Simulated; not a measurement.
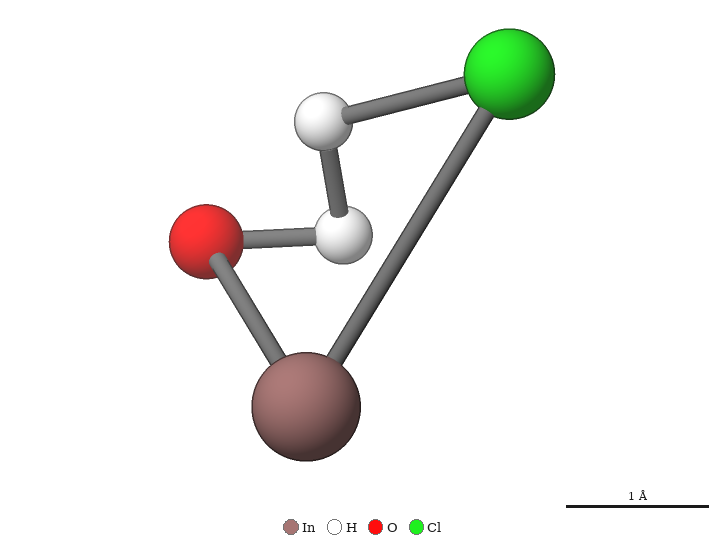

Simulated data, not a measurement (program: the program).

Ball-and-stick drawing of a structure. Every bond is drawn as one stick, whatever its order.

Geometry: start.

What does the picture show?

The molecule is ClH2InO. Coordination: 1 In bent; 1 O bent; 1 Cl bent.

Time and hardware: the PBE0-D4/def2-SVP run behind this (5 atoms in its input) needed 18 s (wall time) on 2 threads of Intel Xeon 6975P-C. The host was shared, so the time is rough. The program was a development build.
